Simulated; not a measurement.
**TeWS (2H monolayer (Janus)): band gap by G0W0 on PBEsol**

How far does one-shot GW move the PBEsol gap of TeWS (2H monolayer (Janus))?

Method: PBEsol, then G0W0 on it, plane waves, PAW.

### Step 1. Starting point

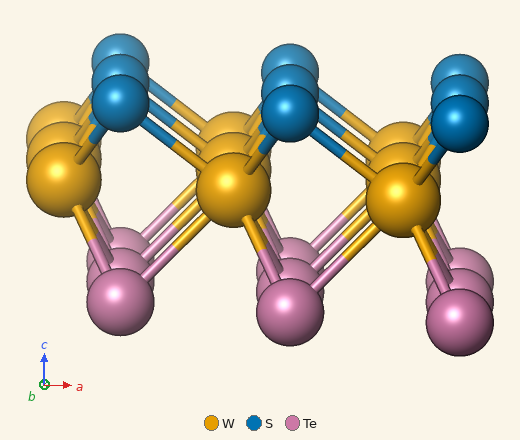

The starting structure, seen nearly edge on (tungsten orange, sulfur blue, tellurium pink). 3×3×1 cells are drawn.

The cell holds 3 atoms: 1 W, 1 S and 1 Te. Cell: a = 3.317 Å, b = 3.317 Å, c = 30.000 Å, α = 90.0°, β = 90.0°, γ = 120.0°. Vacuum lies along c.

The structure was relaxed with PBEsol. The runs that relaxed it are not among those shown. Spin-orbit coupling is left out unless a step names it. The Coulomb interaction is cut off across the vacuum.

### Step 2. The PBEsol band structure

The cheap functional maps the bands first; the places of the edges decide which points the dearer methods must see.

This step: DFT, PBEsol, plane waves, PAW; PAW set soft_1.

The input, input.yaml:

```yaml
crystal:
  lattice:
    - [3.3167093228, 0.0, 0.0]
    - [-1.6583546614, 2.8723545305, 0.0]
    - [0.0, 0.0, 30.0]
  atoms:
    - { symbol: W, position: [0.3333333333, 0.6666666667, 0.5071411286] }
    - { symbol: S, position: [0.6666666667, 0.3333333333, 0.5563709437] }
    - { symbol: Te, position: [0.6666666667, 0.3333333333, 0.4436290563] }
  periodic: [true, true, false]
kpoints:
  mp_grid: { grid: [6, 6, 1] }
  band_path:
    path:
      - [0, 0, 0]
      - [0.5, 0, 0]
      - [0.3333333333333, 0.3333333333333, 0]
      - [0, 0, 0]
    npoints: 10
hamiltonian:
  xc: pbesol
  pseudopotentials: { kind: paw, paw: { folder: soft_1 }, xc_functional: pbe }
scf:
  occupations: { method: fermi_dirac, width: 0.02 }
  n_extra_bands: 5
output:
  eigenvalues: true
  write_density: true
  write_potential: true
  elf: true
  volumetric_format: npy
```

Launch:

```sh
$ dft run input.yaml --threads 4 --pin off --max-ram 17510MiB --backend cpu --events-out ev --progress --plain --runs-dir out
```

Numbers of over 12 decimals in the logs are rounded to 6 here.

The program printed:

```text
scf.n_extra_bands = 5 over 18 filled bands (N_el = 36.0): the run solves 23 bands
Engine: dft, aarch64-unknown-linux-gnu
Pseudopotentials: kind: paw
Pseudopotential: W, paw, valence charge 14, recommended cutoff 420 eV (normal), soft_1/W.paw
Pseudopotential: S, paw, valence charge 6, recommended cutoff 420 eV (normal), soft_1/S.paw
Pseudopotential: Te, paw, valence charge 16, recommended cutoff 420 eV (normal), soft_1/Te.paw
Functional definition: PBEsol
  exchange = pbesol_x
  correlation = pbesol_c
Crystal: 3 atoms, lattice volume = 285.803 Å³
Basis set: ecut = 420 eV, 5657 PW (Γ)
Bands: 23, of which v1, the nominal top of the filled ones, is band 18 counted from 1 (17 counted from 0)
Symmetry: 6 space group operations
Space group: P3m1 (ITA 156), of the structure as read, at distance tolerance 6.6e-5 Å
k-points: 7 of 36 (time reversal used)
Non-local potential: W, projectors of the file, l = 0: 3, l = 1: 2, l = 2: 2, l = 3: 1
Non-local potential: S, projectors of the file, l = 0: 2, l = 1: 2, l = 2: 1
Non-local potential: Te, projectors of the file, l = 0: 2, l = 1: 2, l = 2: 2, l = 3: 1
PAW form: soft (Blöchl's): semilocal exchange-correlation on the pseudo side does not see the compensation charge
PAW frozen core: W, regenerated for the run's functional, and the local potential with it (the file was generated under x = pbe(κ = 0.804, μ = 0.219515), c = pbe(β = 0.066725))
PAW frozen core: S, regenerated for the run's functional, and the local potential with it (the file was generated under x = pbe(κ = 0.804, μ = 0.219515), c = pbe(β = 0.066725))
PAW frozen core: Te, regenerated for the run's functional, and the local potential with it (the file was generated under x = pbe(κ = 0.804, μ = 0.219515), c = pbe(β = 0.066725))
PAW one-centre angular grid: W, 590 points (default); XC on 64 Gauss nodes
PAW one-centre angular grid: S, 110 points (default); XC on 64 Gauss nodes
PAW one-centre angular grid: Te, 590 points (default); XC on 64 Gauss nodes
Initial density: superposition of atomic densities (neutral atoms: chi_scale 0, normalization atom)
Initial wavefunctions: pseudopotential atomic-orbital guess
Functional: x = pbesol(κ = 0.804, μ = 0.123457), c = pbesol(β = 0.046)
SCF iter   1: F=—  HF=-18045.850232 eV  |F-HF|=—  |Δ(HF+E_count)|=         —  Δρ=1.70e-2  dr2=3.59e0  ethr=3.10e-3  ⟨swp⟩=18.4  Hψ=1554  notcnv=0
preconditioner: auto → Resta (q_TF=auto, 1.932 Å⁻¹)  ε∞=2.1  [insulator: Δε(μ)=1.354 eV  Ē_g=8.748 eV  σ=0.020 eV  W_gap=1.00  n_scr=18 (ndim 8)  ℏωp=9.3 eV  f_vac=0.748  D(μ)=0.00/eV (n_scr^D=0)  ε∞_Penn≈2.1  vacuum switching on, ρ_ref=5.6e-3 e/Å³]
SCF iter   2: F=—  HF=-18046.162971 eV  |F-HF|=—  |Δ(HF+E_count)|=   3.13e-1  Δρ=1.69e-2  dr2=1.03e1  ethr=3.10e-3  ⟨swp⟩=6.1  Hψ=516  notcnv=0  defer=7  recentre
SCF iter   3: F=—  HF=-18045.457177 eV  |F-HF|=—  |Δ(HF+E_count)|=   7.06e-1  Δρ=1.05e-2  dr2=1.02e0  ethr=3.10e-3  ⟨swp⟩=5.3  Hψ=432  notcnv=0  defer=5
SCF iter   4: F=—  HF=-18045.299959 eV  |F-HF|=—  |Δ(HF+E_count)|=   1.57e-1  Δρ=2.91e-3  dr2=2.37e-2  ethr=2.84e-3  ⟨swp⟩=3.7  Hψ=291  notcnv=0  defer=6
SCF iter   5: F=—  HF=-18045.304654 eV  |F-HF|=—  |Δ(HF+E_count)|=   4.70e-3  Δρ=1.32e-3  dr2=8.78e-3  ethr=6.59e-5  ⟨swp⟩=4.3  Hψ=439  notcnv=0  defer=7
SCF iter   6: F=—  HF=-18045.302722 eV  |F-HF|=—  |Δ(HF+E_count)|=   1.93e-3  Δρ=4.06e-4  dr2=3.88e-4  ethr=2.44e-5  ⟨swp⟩=3.7  Hψ=367  notcnv=0  defer=7
SCF iter   7: F=—  HF=-18045.302885 eV  |F-HF|=—  |Δ(HF+E_count)|=   1.63e-4  Δρ=1.39e-4  dr2=6.21e-5  ethr=1.08e-6  ⟨swp⟩=2.9  Hψ=299  notcnv=0  defer=7
SCF iter   8: F=—  HF=-18045.302884 eV  |F-HF|=—  |Δ(HF+E_count)|=   1.57e-6  Δρ=6.50e-5  dr2=1.50e-5  ethr=1.72e-7  ⟨swp⟩=3.1  Hψ=359  notcnv=0  defer=7
SCF iter   9: F=—  HF=-18045.302887 eV  |F-HF|=—  |Δ(HF+E_count)|=   3.16e-6  Δρ=1.46e-5  dr2=1.46e-6  ethr=4.17e-8  ⟨swp⟩=4.3  Hψ=363  notcnv=0  defer=7
SCF iter  10: F=—  HF=-18045.302888 eV  |F-HF|=—  |Δ(HF+E_count)|=   8.29e-7  Δρ=4.64e-6  dr2=1.08e-7  ethr=4.06e-9  ⟨swp⟩=3.4  Hψ=308  notcnv=0  defer=7
SCF iter  11: F=-18045.302888 eV  HF=-18045.302888 eV  |F-HF|=8.26e-9  |Δ(HF+E_count)|=   1.32e-7  Δρ=2.37e-6  dr2=2.15e-8  ethr=2.78e-10  ⟨swp⟩=16.0  Hψ=672  notcnv=0
SCF 1 converged in 11 iterations: F = -18045.302888 eV  dr2 = 2.15e-8
  greatest PAW one-centre occupation: 0.999 electrons in one spin orbital (limit 2), on the W atom at site 0 (counted from 0), in its partial waves of l = 0
NSCF: frozen V_eff on 31 k-points
WARN: The output density's exchange-correlation potential varies sharply where the density is thin. Do not read a vacuum level from v_tot or v_xc, or from such a field of the output density. On a cell that repeats whose density bears no net charge and no dipole along the vacuum's axis use v_es (v_loc + v_h of the components); under efield.dipole_correction with no amplitude use v_es + v_field, which holds any externa [...]
SCF converged after 11 iterations
Free energy (F): -18045.302888 eV
Harris-Foulkes:  -18045.302888 eV  (|F-HF|=8.26e-9)
Internal energy: -18045.302888 eV  (E = F + TS)
E sigma→0 (E₀):  -18045.302888 eV
Fermi energy:    -4.421524 eV
--- Per-component energies (eV) ---
  E_band       = -1020.300585
  E_kinetic    = 702.419082
  E_local      = -75207.004006  (includes V_loc(G=0)·N_el)
  E_nonlocal   = 81.377896
  E_hartree    = 37195.640520
  E_xc         = -476.040954
  E_vxc        = -416.459500  (∫ρ·V_xc dr)
  E_paw        = -13638.078528  (= ΣΔE_a)
  E_vpaw       = -571.893034  (= ΣTr[D̂ρ^β])
  E_aug_tail   = 0.000231  (compensation charges beyond the density's cutoff)
  E_ewald      = 33295.724253
  E_core_change = 0.658618  (= ΣΔE_core)
  E_smearing   = -0.000000  (= −TS)
  E_closure    = -0.000000  (closes the sum)
  Σ components = -18045.302888   (vs F -18045.302888, Δ=0.00e0)
--- Band table (eV; the first three rows and the last of 7) ---
  k-point 0: bands = [... 14 lower, -7.8830, -5.9751, -5.9751, -5.0863, -2.2812 (-2.2812°), -2.2812 (-2.2812°), -1.3575, -1.2203, ... 1 higher]
  k-point 1: bands = [... 14 lower, -7.8291, -6.6765, -6.2384, -5.3633, -2.9866, -2.3422, -2.2921, -1.3421, ... 1 higher]
  k-point 2: bands = [... 14 lower, -8.1107, -7.2800, -6.1789, -5.9948, -3.4579, -2.8332, -1.6653, -0.8762, ... 1 higher]
  k-point 6: bands = [... 14 lower, -8.7685, -8.6077, -7.2905, -5.3804, -3.6988, -2.6186, -1.6323, -0.3556, ... 1 higher]
  ° read free of the cell's end (the report's vacuum.weakly_bound_levels)
```

Run time: 3.6 s. Hardware: 4 threads of Arm Neoverse V2, shared host; peak memory 0.54 GiB.

This step gave:

```
filled bands                    : 18
gap                             : 1.341 eV
valence top at                  : Γ
conduction bottom at            : k = (0.200, 0.200, 0.000)
least direct gap                : 1.682 eV
cell height                     : 30.00 Å
thickness between outer atoms   : 3.382 Å
ionisation potential (top face) : 5.774 eV
electron affinity (top face)    : 4.433 eV
```

The gap is indirect, with the least direct gap 0.34 eV higher.

Electronic bands along the path, in eV, zero at the top of the highest nominally filled band:

```csv
point,band 15,band 16,band 17,band 18,band 19,band 20,band 21,band 22
Γ,-2.80,-0.89,-0.89,0.00,2.81,2.81,3.73,3.87
M,-3.25,-2.21,-0.96,-0.67,2.15,2.30,3.26,4.32
K,-3.68,-3.52,-2.20,-0.29,1.39,2.47,3.45,4.73
Γ,-2.80,-0.89,-0.89,0.00,2.81,2.81,3.73,3.87
```

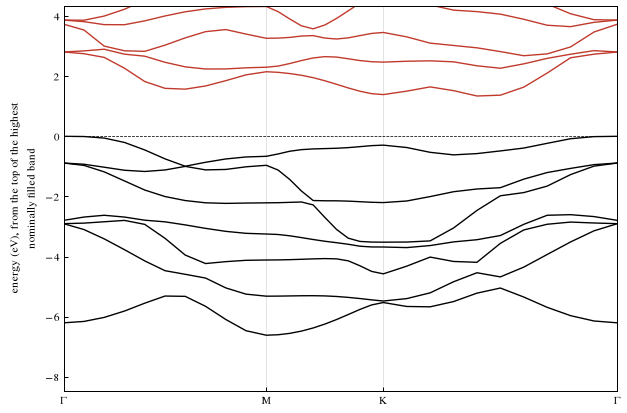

Electronic bands along the path; lines of filled and empty bands in two colours.

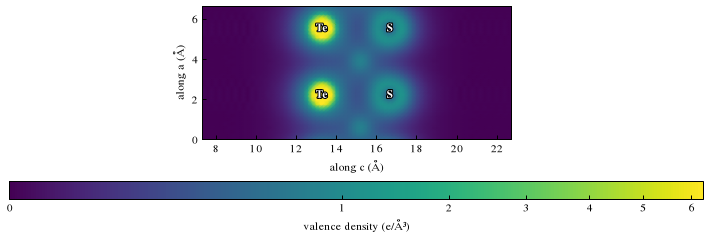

Valence density in the ca plane at fractional y = 0.333, with atoms of S and Te within 0.2 Å of it. It is the smooth field of the valence electrons, not physical close to the nuclei. The colour scale is stretched toward low values. The far vacuum is left out of the map.

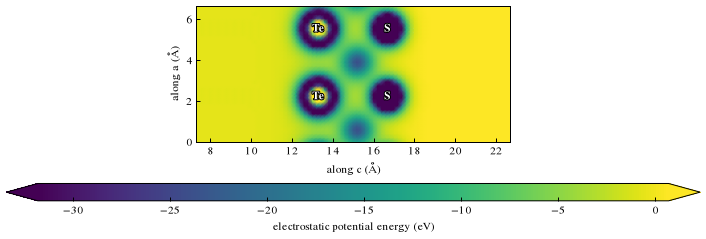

Electrostatic potential energy in the ca plane at fractional y = 0.333, with atoms of S and Te within 0.2 Å of it. With pseudopotentials it is smooth inside the atoms' cores, unlike the true potential. The far vacuum is left out of the map.

### Step 3. One-shot GW

G0W0 replaces the xc potential by the self-energy, built once from these orbitals. Only a window of levels is corrected, while the sums run over the empty bands that the input names. This step takes PAW set soft_1 files.

This step: G0W0 on PBEsol, plane waves, PAW; PAW set soft_1.

input.yaml, the sections that differ from step 2:

```yaml
kpoints:
  mp_grid: { grid: [6, 6, 1] }
scf:
  occupations: { method: fixed }
  convergence: { dr2_threshold: 1.0e-10 }
gw:
  n_empty_bands: 554
  ecut_chi: 90.0
  qp_bands: [v2, c2]
  qp_kpoints: band_edges
  screening: { model: contour_deformation }
# crystal, hamiltonian: as in step 2
# output: removed
```

The program printed:

```text
[...]
Crystal: 3 atoms, lattice volume = 285.803 Å³
Basis set: ecut = 420 eV, 5657 PW (Γ)
Bands: 22, of which v1, the nominal top of the filled ones, is band 18 counted from 1 (17 counted from 0)
Symmetry: 6 space group operations
[...]
k-points: 7 of 36 (time reversal used)
[...]
SCF iter   1: F=—  HF=-18045.848784 eV  |F-HF|=—  |Δ(HF+E_count)|=         —  Δρ=1.70e-2  dr2=3.58e0  ethr=3.10e-3  ⟨swp⟩=7.3  Hψ=932  notcnv=0  defer=13
[...]
SCF iter  14: F=-18045.302888 eV  HF=-18045.302888 eV  |F-HF|=0.00e0  |Δ(HF+E_count)|=  4.37e-11  Δρ=6.69e-8  dr2=3.28e-11  ethr=1.00e-12  ⟨swp⟩=13.4  Hψ=995  notcnv=0
SCF 1 converged in 14 iterations: F = -18045.302888 eV  dr2 = 3.28e-11
[...]
NSCF: frozen V_eff on 7 k-points
G₀W₀ screening: q 1/7
[... further progress lines ...]
SCF converged after 14 iterations
Free energy (F): -18045.302888 eV
[...]
Internal energy: -18045.302888 eV  (E = F + TS)
E sigma→0 (E₀):  -18045.302888 eV
Fermi energy:    -5.085951 eV
[...]
--- Band table (eV; the first three rows and the last of 7) ---
  k-point 0: bands = [... 14 lower, -7.8827, -5.9748, -5.9748, -5.0860, -2.2809 (-2.2809°), -2.2809 (-2.2809°), -1.3574, -1.2200]
  k-point 1: bands = [... 14 lower, -7.8288, -6.6762, -6.2381, -5.3630, -2.9863, -2.3419, -2.2918, -1.3418]
  k-point 2: bands = [... 14 lower, -8.1104, -7.2797, -6.1786, -5.9945, -3.4576, -2.8329, -1.6650, -0.8759]
  k-point 6: bands = [... 14 lower, -8.7683, -8.6074, -7.2902, -5.3801, -3.6985, -2.6183, -1.6320, -0.3553]
  ° read free of the cell's end (the report's vacuum.weakly_bound_levels)
--- G₀W₀: contour deformation, 7 samples at zero and on the imaginary axis and 2 off it, 36 q-points, 554 empty bands' worth ---
  eigenvalues of the whole cell's RPA ε∞ on this k-mesh (on a slab, of 1 + 4πα/V) = 1.1829, 4.4354, 4.4354; static W/v taken at q = 0 is 0.435323
  gw.qp_kpoints: band_edges: 7 of 7 stored k-points solved, in 1 pass; an edge of the gap read off the rows below is read off those points alone
    ik  band        ε_KS         Σx   Σc(E_QP)       V_xc       Z   E_QP_lin       E_QP  E_QP is
     0    17     -5.9748   -19.7650     0.8833   -18.7653  0.7241    -6.0915    -6.0912  root
     0    18     -5.0860   -17.6606     0.7192   -16.7118  0.7231    -5.3168    -5.3155  root
     0    19     -2.2809   -13.7313    -3.9791   -18.2396  0.7153    -1.7417    -1.7517  root
     0    20     -2.2809   -13.7313    -3.9791   -18.2396  0.7153    -1.7417    -1.7517  root
     1    17     -6.2381   -19.3604     1.0191   -18.1933  0.7216    -6.3867    -6.3861  root
     1    18     -5.3630   -18.3307     0.9659   -17.1481  0.7193    -5.5810    -5.5797  root
     1    19     -2.9863   -12.5077    -3.6528   -16.6222  0.7364    -2.5175    -2.5247  root
     1    20     -2.3419   -13.2235    -4.1003   -17.8573  0.7237    -1.7976    -1.8085  root
     2    17     -6.1786   -18.1397     1.3432   -16.5673  0.7086    -6.4100    -6.4079  root
     2    18     -5.9945   -18.4632     1.1057   -17.1068  0.7322    -6.2470    -6.2452  root
     2    19     -3.4576   -13.0952    -3.7333   -17.3162  0.7311    -2.9625    -2.9700  root
     2    20     -2.8329   -14.8812    -3.9729   -19.3866  0.7162    -2.2900    -2.3004  root
     3    17     -6.0506   -17.6575     1.3226   -16.0496  0.7177    -6.3388    -6.3359  root
     3    18     -5.7515   -17.6389     1.1575   -16.1563  0.7406    -6.0795    -6.0767  root
     3    19     -2.9383   -12.4756    -4.0285   -16.9689  0.7241    -2.4650    -2.4736  root
     3    20     -2.7879   -16.3064    -4.3729   -21.2830  0.7049    -2.1694    -2.1842  root
     4    17     -6.7950   -17.7458     1.4938   -15.9044  0.7232    -7.1462    -7.1425  root
     4    18     -5.5724   -18.6981     1.0427   -17.4467  0.7217    -5.7823    -5.7811  root
     4    19     -3.7183   -13.1583    -3.4398   -17.0755  0.7365    -3.2347    -3.2410  root
     4    20     -2.8220   -14.0133    -4.0868   -18.6263  0.7190    -2.2853    -2.2958  root
     5    17     -7.1116   -18.1943     2.0274   -15.7548  0.7121    -7.5298    -7.5237  root
     5    18     -5.6047   -17.9656     0.7630   -17.0122  0.7249    -5.7961    -5.7952  root
     5    19     -3.3517   -13.7459    -3.7036   -17.9343  0.7261    -2.8593    -2.8669  root
     5    20     -2.5838   -15.6607    -4.4690   -20.7089  0.7016    -1.9880    -2.0045  root
     6    17     -7.2902   -18.8660     2.1520   -16.3259  0.7064    -7.6794    -7.6782  root
     6    18     -5.3801   -17.8174     0.3418   -17.3425  0.7273    -5.5136    -5.5132  root
     6    19     -3.6985   -15.2265    -3.7347   -19.5152  0.7206    -3.1355    -3.1446  root
     6    20     -2.6183   -13.0126    -3.9297   -17.4595  0.7270    -2.0911    -2.1011  root
```

Elapsed: 5.7 min, on 4 threads; peak memory 5.6 GiB.

Numbers from this step:

```yaml
bands_summed: 572
plane_waves_in_the_screening_matrix: 593
q_points_in_the_mesh: 36
g0w0_gap_on_the_mesh: 2.074 eV
k_of_the_valence_top: 0, 0, 0
k_of_the_conduction_bottom: 0.1667, 0.1667, 0
starting_gap_on_the_mesh: 1.368 eV
z_at_the_valence_top: 0.7231
z_at_the_conduction_bottom: 0.7365
least_direct_g0w0_gap_on_the_computed_points: 2.369 eV
```

The gap on the mesh goes from 1.37 eV to 2.07 eV, a correction of +0.71 eV. Between the two edge states, bare exchange in place of the xc potential would open the gap by 4.87 eV, and correlation takes back 4.16 eV. The start differs from the 1.34 eV found before because this mesh misses an edge.

(Part 1 of 2 ends here.)

[Paths, hosts, dates, memory and timing lines, banners, echoed tables and standing remarks are left out of the program output.]

[Logs are printed without paths, hosts, clocks, repeated set-up lines and the standing remarks that a program may print on its own settings, such as how far it seeks lower states.]

[Runs of the session that timed out or met a known fault of the program may be left out.]

[Cells called generated may have been cut or substituted from an entry of the Crystallography Open Database or the Materials Project.]

[Hosts, paths, dates, database ids (printed as entryN), source tags and the programs' standing remarks are cut or masked in the printed files.]
